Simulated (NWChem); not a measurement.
# Single-point calculation of SiH3O4

The run: single-point calculation of SiH3O4, multiplicity 4. Method and program: MP2/6-31G*, UHF (NWChem 7.3.0).

The geometry is that of the parent species in another charge or spin state. The geometry comes from this level: PBE0-D4/def2-TZVP.

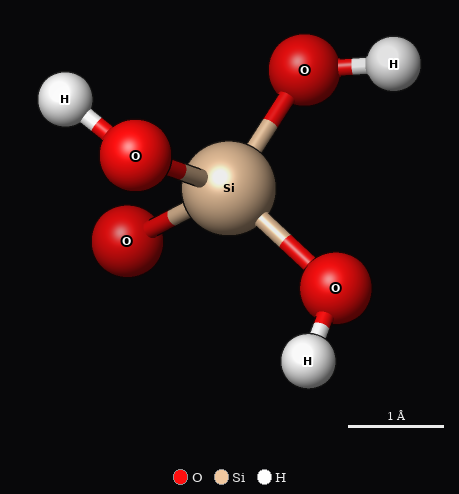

Fig. 1: The structure as given in the input (ball-and-stick view, seen at a tilt). Bond lengths as drawn: H–O 0.96 Å and O–Si 1.62 to 1.66 Å.

## The input
```
start struct
title "H3O4Si"
memory stack 880 mb heap 220 mb global 1100 mb

geometry units angstroms noautosym nocenter noautoz
  O     -1.417600     0.247800     1.193000
  Si    -0.195800     0.058700     0.091000
  O      1.117100    -0.067300     1.049800
  O     -0.249900     1.339100    -0.902700
  O     -0.266300    -1.263500    -0.849700
  H      1.271400     0.633000     1.686700
  H     -0.094000     1.173100    -1.833800
  H     -0.165000    -2.120800    -0.434300
end

basis "ao basis" spherical bse
  * library 6-31G*
end

scf
  nopen 3
  uhf
  thresh 1e-08
  maxiter 80
  noprint "final vectors analysis"
end

mp2
  freeze core 9
  tight
end

task mp2 energy
```

Machine: 1 thread of Intel Xeon @ 2.50GHz (Skylake/Cascade Lake), 32 GiB of memory available, shared host.

Run as:
```bash
nwchem struct.nw > struct.out
```

## What the program printed
```
Northwest Computational Chemistry Package (NWChem) 7.3.0
             --------------------------------------------------------

           Job information
           ---------------

    nwchem branch   = 7.3.0
    use scalapack   = T
    input           = struct.nw
    prefix          = struct.
    data base       = ./struct.db
    status          = startup
    nproc           =        1

           Memory information
           ------------------

    heap     =     28835834 doubles =      220.0 Mbytes
    stack    =    115343359 doubles =      880.0 Mbytes
    global   =    144179200 doubles =     1100.0 Mbytes (distinct from heap & stack)
    total    =    288358393 doubles =     2200.0 Mbytes
    verify   = yes
    hardfail = no

           Directory information
           ---------------------

  0 permanent = .
  0 scratch   = .

                                NWChem Input Module
                                -------------------

                                      H3O4Si
                                      ------

 Scaling coordinates for geometry "geometry" by  1.889725989
 (inverse scale =  0.529177249)

                             Geometry "geometry" -> ""
                             -------------------------

 Output coordinates in angstroms (scale by  1.889725989 to convert to a.u.)

  No.       Tag          Charge          X              Y              Z
 ---- ---------------- ---------- -------------- -------------- --------------
    1 O                    8.0000    -1.41760000     0.24780000     1.19300000
    2 Si                  14.0000    -0.19580000     0.05870000     0.09100000
    3 O                    8.0000     1.11710000    -0.06730000     1.04980000
    4 O                    8.0000    -0.24990000     1.33910000    -0.90270000
    5 O                    8.0000    -0.26630000    -1.26350000    -0.84970000
    6 H                    1.0000     1.27140000     0.63300000     1.68670000
    7 H                    1.0000    -0.09400000     1.17310000    -1.83380000
    8 H                    1.0000    -0.16500000    -2.12080000    -0.43430000

      Atomic Mass
      -----------

      O                 15.994910
      Si                27.976930
      H                  1.007825

 Effective nuclear repulsion energy (a.u.)     257.3641818011

            Nuclear Dipole moment (a.u.)
            ----------------------------
        X                 Y               Z
 ---------------- ---------------- ----------------
   -15.6136720080     4.8299506542     8.7225972181

            XYZ format geometry
            -------------------
     8
 geometry
 O                    -1.41760000     0.24780000     1.19300000
 Si                   -0.19580000     0.05870000     0.09100000
 O                     1.11710000    -0.06730000     1.04980000
 O                    -0.24990000     1.33910000    -0.90270000
 O                    -0.26630000    -1.26350000    -0.84970000
 H                     1.27140000     0.63300000     1.68670000
 H                    -0.09400000     1.17310000    -1.83380000
 H                    -0.16500000    -2.12080000    -0.43430000

 ==============================================================================
                                internuclear distances
 ------------------------------------------------------------------------------
       center one      |      center two      | atomic units |  angstroms
 ------------------------------------------------------------------------------
    2 Si               |   1 O                |     3.12974  |     1.65619
    3 O                |   2 Si               |     3.08140  |     1.63061
    4 O                |   2 Si               |     3.06450  |     1.62166
    5 O                |   2 Si               |     3.06934  |     1.62422
    6 H                |   3 O                |     1.81243  |     0.95910
    7 H                |   4 O                |     1.81139  |     0.95854
    8 H                |   5 O                |     1.81038  |     0.95801
 ------------------------------------------------------------------------------
                         number of included internuclear distances:          7
 ==============================================================================

 ==============================================================================
                                 internuclear angles
 ------------------------------------------------------------------------------
        center 1       |       center 2       |       center 3       |  degrees
 ------------------------------------------------------------------------------
    1 O                |   2 Si               |   3 O                |   102.21
    1 O                |   2 Si               |   4 O                |   107.04
    1 O                |   2 Si               |   5 O                |   116.51
    3 O                |   2 Si               |   4 O                |   116.63
    3 O                |   2 Si               |   5 O                |   108.22
    4 O                |   2 Si               |   5 O                |   106.64
    2 Si               |   3 O                |   6 H                |   117.62
    2 Si               |   4 O                |   7 H                |   116.94
    2 Si               |   5 O                |   8 H                |   118.21
 ------------------------------------------------------------------------------
                            number of included internuclear angles:          9
 ==============================================================================

 Summary of "ao basis" -> "" (spherical)
 ------------------------------------------------------------------------------
       Tag                 Description            Shells   Functions and Types
 ---------------- ------------------------------  ------  ---------------------
 *                           6-31G*                   on all atoms

                      Basis "ao basis" -> "ao basis" (spherical)
                      -----
  [basis functions not shown]

 Summary of "ao basis" -> "ao basis" (spherical)
 ------------------------------------------------------------------------------
       Tag                 Description            Shells   Functions and Types
 ---------------- ------------------------------  ------  ---------------------
 O                           6-31G*                  6       14   3s2p1d
 Si                          6-31G*                  8       18   4s3p1d
 H                           6-31G*                  2        2   2s

                                 NWChem SCF Module
                                 -----------------

                                      H3O4Si

  ao basis        = "ao basis"
  functions       =    80
  atoms           =     8
  alpha electrons =    26
  beta  electrons =    23
  charge          =   0.00
  wavefunction    = UHF
  input vectors   = atomic
  output vectors  = ./struct.movecs
  use symmetry    = F
  symmetry adapt  = F

 Summary of "ao basis" -> "ao basis" (spherical)
 ------------------------------------------------------------------------------
       Tag                 Description            Shells   Functions and Types
 ---------------- ------------------------------  ------  ---------------------
 O                           6-31G*                  6       14   3s2p1d
 Si                          6-31G*                  8       18   4s3p1d
 H                           6-31G*                  2        2   2s

 Forming initial guess at       0.1s

      Superposition of Atomic Density Guess
      -------------------------------------

 Sum of atomic energies:        -589.32941408

      Non-variational initial energy
      ------------------------------

 Total energy =    -590.650108
 1-e energy   =   -1326.190773
 2-e energy   =     478.176483
 HOMO         =      -0.433398
 LUMO         =       0.045747

 Starting SCF solution at       0.5s

 ----------------------------------------------
         Quadratically convergent UHF

 Convergence threshold     :          1.000E-08
 Maximum no. of iterations :           80
 Integral*density screening:          1.000E-10
 ----------------------------------------------

              iter       energy          gnorm     gmax       time
             ----- ------------------- --------- --------- --------
                 1     -589.7093064716  1.10D+00  1.31D-01      1.7
                 2     -589.8326083282  3.74D-01  9.00D-02      3.9
  ga_iter_lsolve: convergence stagnant ... aborting solve

 Disabled NR: increased maxiter to  90

                 3     -589.8727845789  3.06D-01  5.10D-02      8.5
                 4     -589.8956224638  1.09D-01  3.32D-02      9.6
                 5     -589.9048992224  1.41D-01  1.62D-02     11.8
                 6     -589.9077531926  7.27D-02  1.48D-02     12.9
                 7     -589.9093020378  4.13D-02  6.71D-03     15.1
                 8     -589.9097785748  3.03D-02  4.30D-03     17.3
                 9     -589.9100649841  2.42D-02  3.80D-03     19.6
                10     -589.9102585475  1.78D-02  2.82D-03     21.7
                11     -589.9103372621  9.85D-03  1.65D-03     23.9
                12     -589.9103619687  6.10D-03  8.40D-04     26.1
                13     -589.9103708291  3.93D-03  6.37D-04     28.2
                14     -589.9103744839  2.65D-03  4.18D-04     30.4
                15     -589.9103769206  1.58D-03  2.00D-04     32.5
                16     -589.9103774940  9.22D-04  1.30D-04     34.7
                17     -589.9103776648  5.95D-04  1.22D-04     36.9
                18     -589.9103777573  4.18D-04  8.74D-05     39.1
                19     -589.9103778082  3.12D-04  4.54D-05     41.3
                20     -589.9103778316  1.80D-04  1.89D-05     43.5
                21     -589.9103778374  9.68D-05  1.19D-05     45.8
                22     -589.9103778391  5.35D-05  8.88D-06     48.1
                23     -589.9103778397  3.08D-05  6.54D-06     50.3
                24     -589.9103778400  2.37D-05  4.13D-06     52.5
                25     -589.9103778402  1.64D-05  2.52D-06     54.7
                26     -589.9103778403  1.38D-05  1.65D-06     56.9
                27     -589.9103778404  6.70D-06  8.28D-07     59.1
                28     -589.9103778404  3.63D-06  4.12D-07     61.3
                29     -589.9103778404  2.14D-06  3.26D-07     63.6
                30     -589.9103778404  1.28D-06  2.18D-07     65.7
                31     -589.9103778404  8.87D-07  1.44D-07     67.9
                32     -589.9103778404  6.48D-07  9.79D-08     70.1
                33     -589.9103778404  4.31D-07  5.51D-08     72.3
                34     -589.9103778404  2.55D-07  3.18D-08     74.5
                35     -589.9103778404  1.30D-07  1.97D-08     75.5
                36     -589.9103778404  6.21D-08  1.49D-08     77.7
                37     -589.9103778404  4.30D-08  1.04D-08     79.9
                38     -589.9103778404  3.78D-08  7.06D-09     82.0
                39     -589.9103778404  2.65D-08  3.81D-09     84.2
                40     -589.9103778404  1.56D-08  2.57D-09     86.4
                41     -589.9103778404  7.67D-09  1.00D-09     88.7

       Final UHF  results
       ------------------

         Total SCF energy =   -589.910377840356
      One electron energy =  -1327.867699462690
      Two electron energy =    480.593139821211
 Nuclear repulsion energy =    257.364181801124

                       Sz =      1.5000
                 Sz(Sz+1) =      3.7500
                      S^2 =      3.7638

        Time for solution =     88.2s

          Final alpha eigenvalues
          -----------------------

              1
    1  -68.8645
    2  -20.9020
    3  -20.5762
    4  -20.5709
    5  -20.5561
    6   -6.2150
    7   -4.3238
    8   -4.3194
    9   -4.3191
   10   -1.6542
   11   -1.3828
   12   -1.3562
   13   -1.3414
   14   -0.9007
   15   -0.8998
   16   -0.8867
   17   -0.7592
   18   -0.7186
   19   -0.7086
   20   -0.5849
   21   -0.5773
   22   -0.5582
   23   -0.5533
   24   -0.5212
   25   -0.5083
   26   -0.0807
   27    0.1684
   28    0.1897
   29    0.2186
   30    0.2806
   31    0.2999
   32    0.3363
   33    0.4081
   34    0.4802
   35    0.5125
   36    0.5318

          Final beta eigenvalues
          ----------------------

              1
    1  -68.8634
    2  -20.8118
    3  -20.5688
    4  -20.5668
    5  -20.5487
    6   -6.2125
    7   -4.3231
    8   -4.3189
    9   -4.3188
   10   -1.3756
   11   -1.3387
   12   -1.3201
   13   -1.2981
   14   -0.8104
   15   -0.7337
   16   -0.7124
   17   -0.7040
   18   -0.5760
   19   -0.5564
   20   -0.5447
   21   -0.5315
   22   -0.5075
   23   -0.5000
   24   -0.0629
   25   -0.0555
   26    0.1783
   27    0.2379
   28    0.2455
   29    0.2546
   30    0.3223
   31    0.3333
   32    0.3533
   33    0.4637
   34    0.4981
   35    0.5335
   36    0.5454

 center of mass
 --------------
 x =  -0.34859049 y =   0.10786394 z =   0.19505781

 moments of inertia (a.u.)
 ------------------
         471.460716869534          18.072549362135          -9.469899060799
          18.072549362135         444.180273174390          -3.077764464320
          -9.469899060799          -3.077764464320         411.117629248839

  Mulliken analysis of the total density
  --------------------------------------

    Atom       Charge   Shell Charges
 -----------   ------   -------------------------------------------------------
    1 O    8     7.63   2.00  1.06  2.57  0.82  1.17  0.01
    2 Si  14    13.32   2.00  2.00  5.98  0.61  1.26  0.71  0.28  0.48
    3 O    8     8.78   2.00  0.90  2.90  0.92  2.05  0.02
    4 O    8     8.82   2.00  0.89  2.92  0.93  2.07  0.02
    5 O    8     8.79   2.00  0.89  2.91  0.91  2.06  0.02
    6 H    1     0.56   0.45  0.11
    7 H    1     0.54   0.44  0.10
    8 H    1     0.56   0.44  0.11

  Mulliken analysis of the alpha density
  --------------------------------------

    Atom       Charge   Shell Charges
 -----------   ------   -------------------------------------------------------
    1 O    8     4.76   1.00  0.58  2.00  0.33  0.85  0.01
    2 Si  14     7.13   1.00  1.00  2.99  0.30  0.62  0.76  0.23  0.24
    3 O    8     4.40   1.00  0.46  1.48  0.44  1.01  0.01
    4 O    8     4.41   1.00  0.45  1.47  0.45  1.03  0.01
    5 O    8     4.40   1.00  0.46  1.49  0.43  1.02  0.01
    6 H    1     0.30   0.22  0.08
    7 H    1     0.29   0.22  0.07
    8 H    1     0.30   0.22  0.08

   Mulliken analysis of the beta density
   -------------------------------------

    Atom       Charge   Shell Charges
 -----------   ------   -------------------------------------------------------
    1 O    8     2.86   1.00  0.48  0.58  0.49  0.31  0.01
    2 Si  14     6.19   1.00  1.00  2.99  0.31  0.65 -0.05  0.06  0.24
    3 O    8     4.38   1.00  0.44  1.42  0.48  1.03  0.01
    4 O    8     4.42   1.00  0.44  1.45  0.48  1.04  0.01
    5 O    8     4.39   1.00  0.44  1.42  0.48  1.04  0.01
    6 H    1     0.26   0.22  0.03
    7 H    1     0.24   0.22  0.03
    8 H    1     0.25   0.22  0.03

   Mulliken analysis of the spin density
   -------------------------------------

    Atom       Charge   Shell Charges
 -----------   ------   -------------------------------------------------------
    1 O    8     1.90   0.00  0.10  1.42 -0.16  0.54  0.00
    2 Si  14     0.93   0.00  0.00 -0.00 -0.01 -0.03  0.81  0.17 -0.00
    3 O    8     0.02   0.00  0.02  0.07 -0.05 -0.02 -0.00
    4 O    8    -0.01   0.00  0.02  0.02 -0.03 -0.02  0.00
    5 O    8     0.01   0.00  0.02  0.06 -0.05 -0.03 -0.00
    6 H    1     0.05  -0.00  0.05
    7 H    1     0.05   0.01  0.04
    8 H    1     0.05  -0.00  0.05

       Multipole analysis of the density wrt the origin
       ------------------------------------------------

     L   x y z        total         alpha         beta         nuclear
     -   - - -        -----         -----         ----         -------
     0   0 0 0     -0.000000    -26.000000    -23.000000     49.000000

     1   1 0 0     -0.347958     10.784113      4.481600    -15.613672
     1   0 1 0      0.280247     -2.551707     -1.997997      4.829951
     1   0 0 1      0.573878     -6.742210     -1.406508      8.722597

     2   2 0 0    -27.134946    -76.242521    -55.582421    104.689996
     2   1 1 0      0.903571      5.856481      4.023021     -8.975930
     2   1 0 1     -1.965709      1.861176     -9.562782      5.735896
     2   0 2 0    -27.089485    -78.001790    -70.387202    121.299507
     2   0 1 1      0.831160     -1.637156      0.217077      2.251240
     2   0 0 2    -23.673372    -89.898992    -73.080961    139.306580

                   NWChem MP2 Semi-direct Energy/Gradient Module
                   ---------------------------------------------

                                      H3O4Si

  Basis functions       =     80
  Molecular orbitals    =     80
  Frozen core           =      9
  Frozen virtuals       =      0
  Active alpha occupied =     17
  Active beta occupied  =     14
  Active alpha virtual  =     54
  Active beta virtual   =     57
  Use MO symmetry       = F
  Use skeleton AO sym   = F

  AO/Fock/Back tols     =   1.0D-11  1.0D-11  1.0D-11

 GA uses MA = F    GA memory limited = T

 Available:
  local mem=  1.26D+08
 global mem=  1.44D+08
 local disk=  0.00D+00
   1 passes of  17:        3145728                      36465                  10086256.
   1 passes of  17: M    126153023           G      144166400           F     123007295.

 Semi-direct pass number   1 of   1  for UHF alpha       at       88.8s
 Done moints_semi at       91.8s
 Done maket at       92.0s
 Done multipass loop at       92.0s

 GA uses MA = F    GA memory limited = T

 Available:
  local mem=  1.26D+08
 global mem=  1.44D+08
 local disk=  0.00D+00
   1 passes of  14:        3145728                      33405                   8769232.
   1 passes of  14: M    126153023           G      144166400           F     123007295.

 Semi-direct pass number   1 of   1  for UHF beta        at       92.0s
 Done moints_semi at       95.1s
 Done maket at       95.2s
 Done multipass loop at       95.2s

          -------------------------------------------
          SCF energy                -589.910377840356
          Correlation energy          -0.727490403086
          Singlet pairs                0.000000000000
          Triplet pairs                0.000000000000
          Total MP2 energy          -590.637868243441
          -------------------------------------------

          ---------------------------------------------------
                    Spin Component Scaled (SCS) MP2
          Same spin pairs                     -0.203099348287
          Same spin scaling factor             0.333333333333
          Opposite spin pairs                 -0.524391054799
          Opposite spin scaling fact.          1.200000000000
          SCS-MP2 correlation energy          -0.696969048521
          Total SCS-MP2 energy              -590.607346888876
          ---------------------------------------------------

 -----------------------
 Task  times  cpu:       95.2s     wall:       95.2s
 Total times  cpu:       95.2s     wall:       95.2s
```

## Results in brief

| quantity | value |
| --- | --- |
| outcome | converged |
| total energy | −590.637868 hartree |
| SCF energy | −589.910378 hartree |
| correlation energy | −0.727490 hartree |
| basis functions | 80 |
| ⟨S²⟩ | 3.764 |
| wall time | 96 s |
| peak memory | 0.2 GiB |
